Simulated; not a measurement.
# Hf(0001) / 6.0 Å vacuum / Zr(0001) under bias, part 2 of 2

Wanted: I(V), the biased transmission and the potential profile of Hf(0001) / 6.0 Å vacuum / Zr(0001).

unnamed code; plane-wave DFT, PBEsol, PAW files; density and current solved under bias between two reservoirs (Landauer), atoms on ideal sites; PAW set soft_1.

So far: The starting structure; The bias sweep.

## 2. The bias sweep (continued)

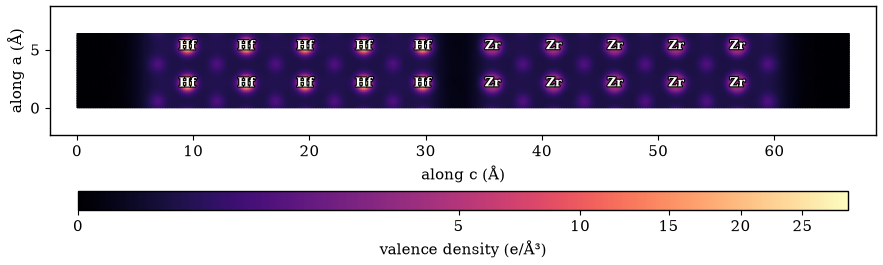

Valence density in the ca plane at fractional y = 0.333, with atoms of Hf and Zr within 0.2 Å of it. It is the smooth field of the valence electrons, not physical close to the nuclei. The colour scale is stretched toward low values.

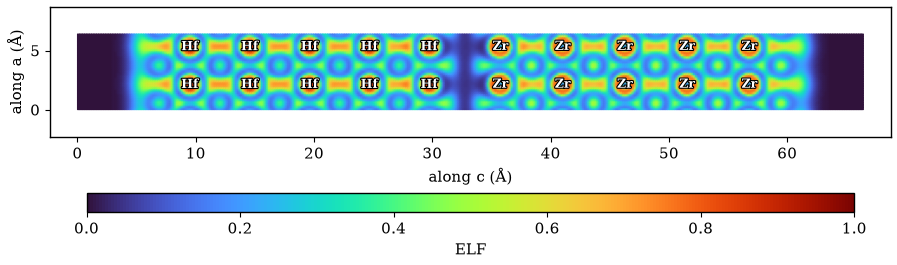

ELF in the ca plane at fractional y = 0.333, with atoms of Hf and Zr within 0.2 Å of it. It is the smooth field of the valence electrons, not physical close to the nuclei.

The biased cycles converged, and the potential of a lead differs from one period to the next by at most 107 meV, more than the few hundredths of an eV wanted.

By hand: at 1 V the transmission averages 0.0742 per spin between −V/2 and V/2, so I ≈ G0 T V = 7.748×10⁻⁵ S × 0.0742 × 1 V = 5.7e-6 A, against 5.6e-6 A from the program's sum.

## 3. Slope of the curve

This step: plane-wave DFT, PBEsol, PAW files; density and current solved under bias between two reservoirs (Landauer), differences of the sweep; PAW set soft_1.

The dI/dV by differences by bias:

```csv
bias (V),dI/dV by differences (G0 a cell)
-0.750,0.0698
-0.250,0.0261
0.250,0.0675
0.750,0.0772
```

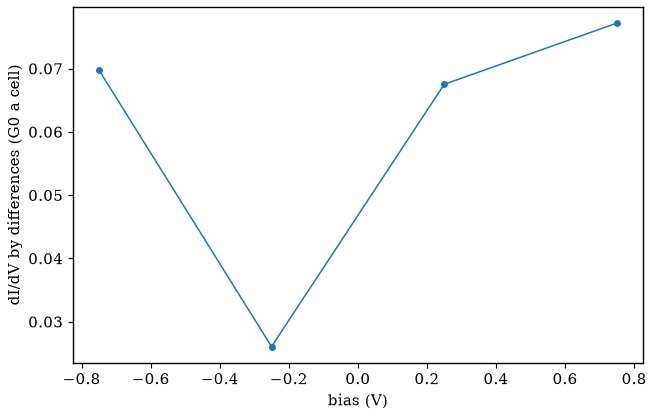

dI/dV by differences, plotted against bias.

Rectification, by row:

```csv
|V| (V),I(+V) / |I(-V)|
0.5,2.591
1,1.51
```

## 4. The same junction, with changed settings

A repeat with a deliberate mistake in the input, to see how the program answers it.

This step: plane-wave DFT, PBEsol, PAW files; density and current solved under bias between two reservoirs (Landauer), atoms on ideal sites; changed: output.current_voltage.n_extra_bands = 1.

Input file input.yaml:

```yaml
crystal:
  lattice:
    - [3.1967, 0.0, 0.0]
    - [-1.59835, 2.7684234083, 0.0]
    - [0.0, 0.0, 66.4359524169]
  atoms:
    - { symbol: Hf, position: [0.3333333333, 0.6666666667, 0.1053646368] }
    - { symbol: Hf, position: [0.6666666667, 0.3333333333, 0.1434298697] }
    - { symbol: Hf, position: [0.3333333333, 0.6666666667, 0.1814951026] }
    - { symbol: Hf, position: [0.6666666667, 0.3333333333, 0.2195603355] }
    - { symbol: Hf, position: [0.3333333333, 0.6666666667, 0.2576255683] }
    - { symbol: Hf, position: [0.6666666667, 0.3333333333, 0.2956908012] }
    - { symbol: Hf, position: [0.3333333333, 0.6666666667, 0.3337560341] }
    - { symbol: Hf, position: [0.6666666667, 0.3333333333, 0.371821267] }
    - { symbol: Hf, position: [0.3333333333, 0.6666666667, 0.4098864998] }
    - { symbol: Hf, position: [0.6666666667, 0.3333333333, 0.4479517327] }
    - { symbol: Zr, position: [0.6666666667, 0.3333333333, 0.5382642786] }
    - { symbol: Zr, position: [0.3333333333, 0.6666666667, 0.5778610658] }
    - { symbol: Zr, position: [0.6666666667, 0.3333333333, 0.6174578529] }
    - { symbol: Zr, position: [0.3333333333, 0.6666666667, 0.6570546401] }
    - { symbol: Zr, position: [0.6666666667, 0.3333333333, 0.6966514273] }
    - { symbol: Zr, position: [0.3333333333, 0.6666666667, 0.7362482145] }
    - { symbol: Zr, position: [0.6666666667, 0.3333333333, 0.7758450016] }
    - { symbol: Zr, position: [0.3333333333, 0.6666666667, 0.8154417888] }
    - { symbol: Zr, position: [0.6666666667, 0.3333333333, 0.855038576] }
    - { symbol: Zr, position: [0.3333333333, 0.6666666667, 0.8946353632] }
kpoints:
  mp_grid: { grid: [7, 7, 1] }
hamiltonian:
  xc: pbesol
  pseudopotentials: { kind: paw, paw: { folder: soft_1 }, xc_functional: pbe }
scf:
  occupations: { method: fermi_dirac, width: 0.1 }
  max_iter: 80
output:
  current_voltage:
    leads: [[4, 6], [14, 16]]
    bias: [0.5, -0.5, 1.0, -1.0]
    kmesh: [16, 16]
    de: 0.036
    electrode_ends: [9, 10]
    n_extra_bands: 1
  write_potential: true
  write_density: true
  volumetric_format: npy
```

Started as:

```
> dft run input.yaml --threads 4 --pin off --max-ram 15360MiB --backend cpu --events-out ev --progress --plain --runs-dir out
```

Numbers of over 12 decimals in the logs are rounded to 6 here.

Output:

```text
Error: invalid value for `output.current_voltage.n_extra_bands`: gives 191 bands, and more than the SCF's 228 are needed: raise it to 39 or more
```

It took 0.17 s on 4 threads of Arm Neoverse V1, shared host; peak memory 0.078 GiB.

The input was rejected at the start.

The program's message: “Error: invalid value for `output.current_voltage.n_extra_bands`: gives 191 bands, and more than the SCF's 228 are needed: raise it to 39 or more”

The change that led to it: output.current_voltage.n_extra_bands = 1.

## 5. What came out

```json
{
 "conductance at 0 V": "7.5e13 S/m²",
 "current density at -1 V": "-4.20e13 A/m²",
 "current density at -0.5 V": "-1.14e13 A/m²",
 "current density at 0.5 V": "2.96e13 A/m²",
 "current density at 1 V": "6.33e13 A/m²",
 "voltage drop at 1 V": "0.901 V"
}
```

The junction passes 6.3e13 A/m² at 1 V and has a conductance of 7.5e13 S/m² at 0 V. With 0.086 G0 per surface cell the junction lies between tunnelling and contact. 90.1 % of the bias falls between the cuts in the two leads at 1 V, the rest at the reservoirs. From 0.5 to 1 V in size, I/V changes by a factor of 1.1 on the positive branch (near linear) and 1.8 on the negative one (superlinear). The conductance at 0 V is 1.3 times I/V at 0.5 V: the 0 V transmission averaged over the window of ±0.25 eV, 0.071, gives about that, though the curve under bias need not be the same point by point. At ±1 V the current is 1.5 times larger when the lower lead has the higher Fermi level, and the half mesh gives the same sense (1.6). The leads' potential fails to repeat by up to 107 meV, more than the few hundredths of an eV wanted. On every other k-point the current differs by up to 15 % (at 0.5 V), so the mesh isn't converged. Spin-orbit coupling is left out, which matters for Hf. Zr(0001) is compressed by 1.1 % in plane to fit Hf(0001), at its own atomic volume.

[Logs are printed without paths, hosts, clocks, repeated set-up lines and the standing remarks that a program may print on its own settings, such as how far it seeks lower states.]

[Hosts, paths, dates, database ids (printed as entryN), source tags and the programs' standing remarks are cut or masked in the printed files.]
